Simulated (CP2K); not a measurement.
# MNDOD run of Si2H4OF (SMILES O[SiH](F)[SiH2])

Aim: the vertical electron affinity of Si2H4OF at MNDOD, from 2 runs. 

The calculation is run with CP2K 2026.2.

3 further runs of the same task are left out: 1 that didn't finish, 2 set aside as unsound or not needed.

**1. The structure to begin with**

Si2H4OF has 8 atoms, charge 0, and is taken as a doublet. As SMILES, `O[SiH](F)[SiH2]`. Geometry: relaxed at GFN2-xTB. This is one conformer, not always the lowest.

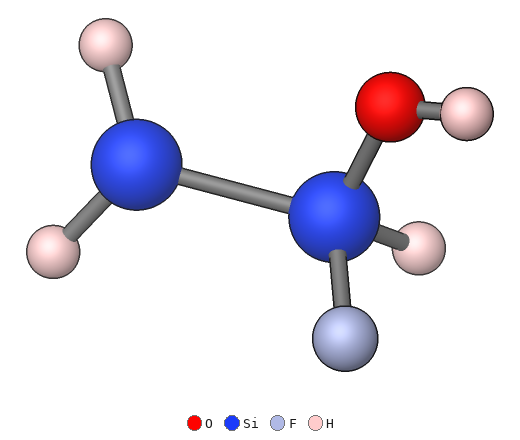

The structure, seen from a chosen angle (oxygen red, silicon blue, fluorine light blue, hydrogen pink).

**2. The energy at MNDOD**

Contents of molecule.inp:

```
&GLOBAL
 PROJECT molecule
 RUN_TYPE ENERGY
 PRINT_LEVEL MEDIUM
&END

&FORCE_EVAL
 METHOD QS
 &DFT
  MULTIPLICITY 2
  UKS T
  &QS
   METHOD MNDOD
   EPS_DEFAULT 1.0E-10
   &SE
    &COULOMB
     CUTOFF [angstrom] 50
     RC_RANGE [angstrom] 0
    &END
    &EXCHANGE
     CUTOFF [angstrom] 50
     RC_RANGE [angstrom] 0
    &END
   &END
  &END
  &POISSON
   PERIODIC NONE
   POISSON_SOLVER ANALYTIC
  &END
  &SCF
   SCF_GUESS ATOMIC
   EPS_SCF 1.0E-06
   MAX_SCF 80
   ADDED_MOS 4
   &DIAGONALIZATION
    ALGORITHM STANDARD
   &END
   &MIXING
    METHOD DIRECT_P_MIXING
    ALPHA 0.4
   &END
  &END
  ! extra output
  &PRINT
   &MOMENTS
    PERIODIC F
    REFERENCE COM
    MAX_MOMENT 1
   &END
   &MO ON
    ENERGIES T
    OCCUPATION_NUMBERS T
    NDIGITS 6
    &EACH
     QS_SCF 0
    &END
    ADD_LAST NUMERIC
   &END
   &HIRSHFELD OFF
   &END
  &END
 &END
 &SUBSYS
  ! box in angstrom
  &CELL
   ABC 14 13.3 13.8
   PERIODIC NONE
  &END
  &COORD
   UNIT bohr
   O      0.2770527     1.9088313    -2.5739960
   Si     1.2281708     0.3640746    -0.0962815
   F      2.1713898     2.4675288     1.9299206
   Si    -2.3973633    -1.3877204     1.3352616
   H      1.2724849     3.2068652    -3.3265605
   H      3.6455085    -0.8687827    -0.6466643
   H     -2.3166153    -2.7203174     3.7681895
   H     -3.8806282    -2.9704794    -0.3898694
  &END
  &TOPOLOGY
   &CENTER_COORDINATES
   &END
  &END
 &END
&END
```

Run with:

```sh
$ OMP_NUM_THREADS=1 cp2k.psmp molecule.inp > molecule.out
```

Output:

```text
CP2K| version string:                                       CP2K version 2026.2
[...]
 GLOBAL| Method name                                                        CP2K
[...]
 GLOBAL| Run type                                                         ENERGY
[...]
                             - Atoms:                                          8
[...]
                             - Spherical basis functions:                     30
[...]
 Number of electrons:                                                         13
[...]
     1 P_Mix/Diag. 0.40E+00    0.0     0.36998637       -32.5132603710 -3.25E+01
[...]
    16 DIIS/Diag.  0.22E-06    0.0     0.00000090       -37.9348336199 -1.25E-11
  *** SCF run converged in    16 steps ***
  Core-core repulsion energy [eV]:                           1420.85558307423230
  Core Hamiltonian energy [eV]:                             -1709.64792265365577
  Two-electron integral energy [eV]:                        -1486.93395917261410
  Electronic energy [eV]:                                   -2453.11490223996270
  Total energy [eV]:                                        -1032.25931916573063
  Atomic reference energy [eV]:                              1027.64081303645526
  Heat of formation [kcal/mol]:                              -106.50528994446884
[...]
 SE_DIPOLE| Moment [Debye]          0.08964047      -0.65924918       0.99519193
 SE_DIPOLE| Derivative [a.u.]       0.00000000       0.00000000       0.00000000
 ENERGY| Total FORCE_EVAL ( QS ) energy [hartree]            -37.934833619901276
[...]
```

Wall time 0.22 s (1 thread of Arm Neoverse V2, shared host).

**3. The singlet anion, same level**

Contents of run.inp:

```
&FORCE_EVAL
    METHOD QS
    &DFT
        CHARGE -1
        MULTIPLICITY 1
        # Quickstep
        &QS
            METHOD MNDOD
            EPS_DEFAULT 1.0E-10
            &SE
                &COULOMB
                    CUTOFF [angstrom] 50
                    RC_RANGE [angstrom] 0
                &END COULOMB
                &EXCHANGE
                    CUTOFF [angstrom] 50
                    RC_RANGE [angstrom] 0
                &END EXCHANGE
            &END SE
        &END QS
        &POISSON
            PERIODIC NONE
            POISSON_SOLVER ANALYTIC
        &END POISSON
        &SCF
            SCF_GUESS ATOMIC
            EPS_SCF 1.0E-06
            MAX_SCF 50
            &OT ON
                MINIMIZER DIIS
                PRECONDITIONER FULL_ALL
            &END OT
            &OUTER_SCF
                EPS_SCF 1.0E-06
                MAX_SCF 10
            &END OUTER_SCF
        &END SCF
        # extra output
        &PRINT
            &MOMENTS
                PERIODIC F
                REFERENCE COM
                MAX_MOMENT 1
            &END MOMENTS
            &MO_CUBES
                NLUMO 1
                NHOMO -1
                WRITE_CUBE F
            &END MO_CUBES
            &HIRSHFELD OFF
            &END HIRSHFELD
        &END PRINT
    &END DFT
    &SUBSYS
        &CELL
            ABC [angstrom] 14 13.3 13.8
            PERIODIC NONE
        &END CELL
        &COORD
            UNIT bohr
            O      0.2770527     1.9088313    -2.5739960
            Si     1.2281708     0.3640746    -0.0962815
            F      2.1713898     2.4675288     1.9299206
            Si    -2.3973633    -1.3877204     1.3352616
            H      1.2724849     3.2068652    -3.3265605
            H      3.6455085    -0.8687827    -0.6466643
            H     -2.3166153    -2.7203174     3.7681895
            H     -3.8806282    -2.9704794    -0.3898694
        &END COORD
        &TOPOLOGY
            &CENTER_COORDINATES
            &END CENTER_COORDINATES
        &END TOPOLOGY
    &END SUBSYS
&END FORCE_EVAL
&GLOBAL
    PROJECT_NAME run
    RUN_TYPE ENERGY
    PRINT_LEVEL MEDIUM
&END GLOBAL
```

Run with:

```sh
$ OMP_NUM_THREADS=1 cp2k.psmp -i run.inp > run.out 2>&1
```

Output:

```text
CP2K| version string:                                       CP2K version 2026.2
[...]
 GLOBAL| Method name                                                        CP2K
[...]
 GLOBAL| Run type                                                         ENERGY
[...]
                             - Atoms:                                          8
[...]
                             - Spherical basis functions:                     30
[...]
 Number of electrons:                                                         26
[...]
     1 OT DIIS     0.15E+00    0.0     0.32080741       -33.2110168092 -3.32E+01
[...]
    40 OT DIIS     0.15E+00    0.0     0.00000099       -37.9907510875 -4.50E-11
  *** SCF run converged in    40 steps ***
  Core-core repulsion energy [eV]:                           1420.85558307423230
  Core Hamiltonian energy [eV]:                             -1737.54385653138047
  Two-electron integral energy [eV]:                        -1434.18527476732743
  Electronic energy [eV]:                                   -2454.63649391504396
  Total energy [eV]:                                        -1033.78091084081188
  Atomic reference energy [eV]:                              1027.64081303645526
  Heat of formation [kcal/mol]:                              -141.59403032837332
[...]
 SE_DIPOLE| Moment [Debye]         -4.59604498      -3.46228954       2.77401998
 SE_DIPOLE| Derivative [a.u.]       0.00000000       0.00000000       0.00000000
 *** WARNING in qs_scf_post_se.F:140 :: Printing of MO cube files not ***
 *** implemented for Semi-Empirical method.                           ***
 ENERGY| Total FORCE_EVAL ( QS ) energy [hartree]            -37.990751087498744
[...]
```

Run time: 0.42 s. Hardware: 1 thread of Arm Neoverse V2, shared host.

**4. What came out**

Level: MNDOD.

```
                                           quantity            value
                      doublet Si2H4OF: total energy     -37.93483 Eh
                     doublet Si2H4OF: dipole moment           1.20 D
doublet Si2H4OF: HOMO energy (highest over α and β)         -8.98 eV
 doublet Si2H4OF: LUMO energy (lowest over α and β)         -1.28 eV
                 doublet Si2H4OF: heat of formation  -106.5 kcal/mol
                        singlet anion: total energy     -37.99075 Eh
                   singlet anion: heat of formation  -141.6 kcal/mol
  vertical electron affinity (to the singlet anion)         1.522 eV
```

In words: At fixed nuclei the extra electron is bound by 1.52 eV (35 kcal/mol). A minimal valence basis can't be trusted even for the sign of an electron affinity.
